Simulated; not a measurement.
C9H14CuNO (Cu(py)(OtBu))

The calculation's input:

```
crystal:
  periodic: [false, false, false]
  atoms:
    - {symbol: Cu, position_ang: [0.288040, 0.641162, 0.067528]}
    - {symbol: N, position_ang: [0.432013, 0.618306, 1.925063]}
    - {symbol: C, position_ang: [0.039237, -0.467996, 2.648651]}
    - {symbol: C, position_ang: [0.135608, -0.519729, 4.040205]}
    - {symbol: C, position_ang: [0.655885, 0.584725, 4.735310]}
    - {symbol: C, position_ang: [1.062233, 1.706414, 3.992742]}
    - {symbol: C, position_ang: [0.937174, 1.688407, 2.602733]}
    - {symbol: H, position_ang: [-0.364516, -1.314050, 2.071446]}
    - {symbol: H, position_ang: [-0.198635, -1.424633, 4.569948]}
    - {symbol: H, position_ang: [0.743609, 0.570739, 5.831649]}
    - {symbol: H, position_ang: [1.477124, 2.599494, 4.483435]}
    - {symbol: H, position_ang: [1.245064, 2.549960, 1.990327]}
    - {symbol: O, position_ang: [0.210004, 0.787278, -1.714220]}
    - {symbol: C, position_ang: [-0.312118, -0.230442, -2.531773]}
    - {symbol: C, position_ang: [-1.807173, -0.454031, -2.217467]}
    - {symbol: C, position_ang: [-0.150557, 0.237067, -3.993189]}
    - {symbol: C, position_ang: [0.464549, -1.547651, -2.317801]}
    - {symbol: H, position_ang: [-2.279641, -1.206940, -2.884010]}
    - {symbol: H, position_ang: [-1.919251, -0.799817, -1.165996]}
    - {symbol: H, position_ang: [-2.357567, 0.503774, -2.318698]}
    - {symbol: H, position_ang: [-0.691073, 1.194209, -4.140310]}
    - {symbol: H, position_ang: [-0.540134, -0.506307, -4.719146]}
    - {symbol: H, position_ang: [0.921846, 0.417968, -4.210460]}
    - {symbol: H, position_ang: [0.337956, -1.888121, -1.265864]}
    - {symbol: H, position_ang: [1.546996, -1.376127, -2.489900]}
    - {symbol: H, position_ang: [0.123335, -2.363660, -2.990202]}
basis:
  gaussian: {orbitals: def2-TZVP, fitting: {mean_field: def2-universal-jkfit}, initial_orbitals: start.molden}
hamiltonian: {xc: pbe0, dispersion: d4}
scf: {omitted_lower_state_checks: [starts]}
output: {orbitals: {seedname: orbitals}}
```

Launched as:

```sh
dft run in.yaml --threads 2 --pin off --events-out ev --progress --plain --max-ram 32768MiB --backend cuda --devices 0, --max-vram 18GiB
```

Geometry: PBE-D4/def2-SVP.

Theory: RKS PBE0-D4/def2-TZVP.

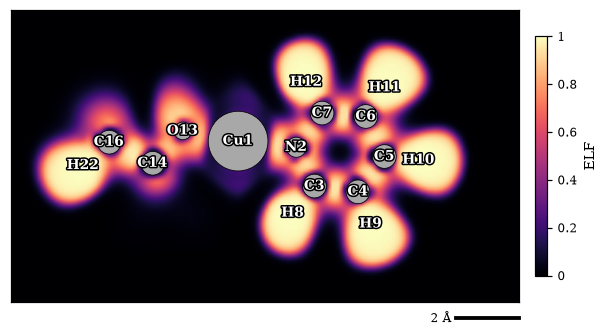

Figure 1. ELF on the plane of atoms N2, C3 and H8. Grey discs cover the atomic cores.

What do the fields say about this system?

Answer.
- The section cuts through Cu, N, C, H and O sites.
- C–N (1.36 Å): the ELF peaks at about 0.90 between the atoms; a covalent bond.
- C–C (1.40 Å): the ELF peaks at about 0.95 between the atoms; localised, covalent bonding.
- C–O (1.41 Å): the ELF peaks at about 0.85 between the atoms: a polar covalent bond.
- Cu–O (1.79 Å): the ELF peaks at about 0.85 in the valence shell of O, 0.6 Å from its nucleus, and is about 0.20 at the midpoint.
- Cu–N (1.86 Å): the ELF peaks at about 0.95 in the valence shell of N, 0.7 Å from its nucleus, and is about 0.20 at the midpoint.

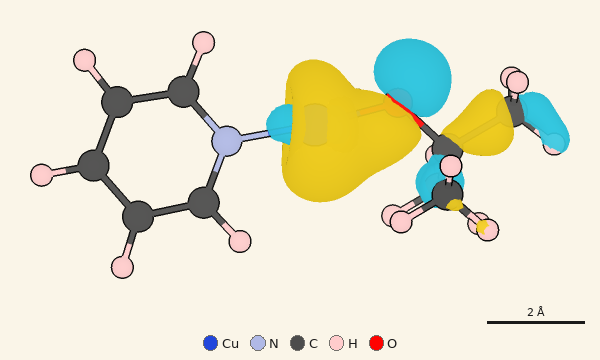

Figure 2. The HOMO−1 at ±0.1 Å⁻³ᐟ² (yellow and cyan are the two phases), seen at a tilt.

Where does this orbital lie, and at what energy?

Answer. Its weight (Hirshfeld) is mainly on Cu1 (about 45 %) and O13 (about 35 %). Its energy is −5.64 eV.

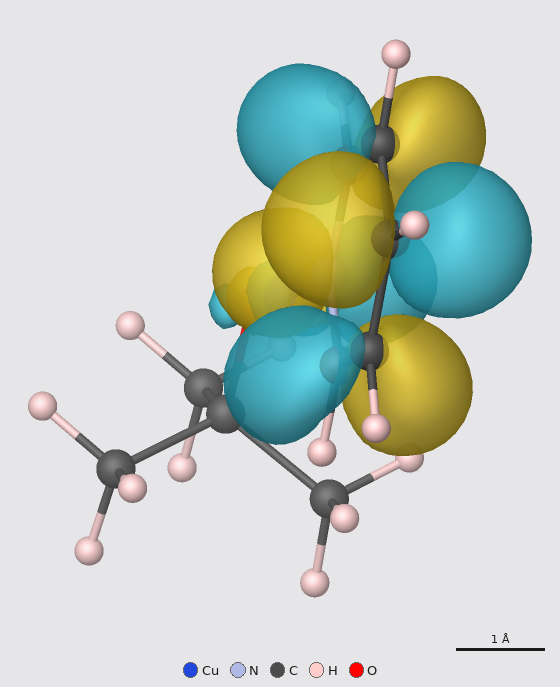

Figure 3. The LUMO at ±0.1 Å⁻³ᐟ² (yellow and cyan are the two phases), seen at an oblique angle.

Where does this orbital lie, and at what energy?

Answer. Its weight (Hirshfeld) is mainly on C5 (about 25 %), N2 (about 20 %), C7 (about 15 %), C3 (about 10 %), C4 (about 10 %) and C6 (about 10 %). Its energy is −2.19 eV.

The PBE0-D4/def2-TZVP single point behind this (26 atoms in its input) took 13 s on one NVIDIA H100 GPU, with 2 threads of AMD EPYC 7R13. The host and GPU were shared, and the program was a development build.
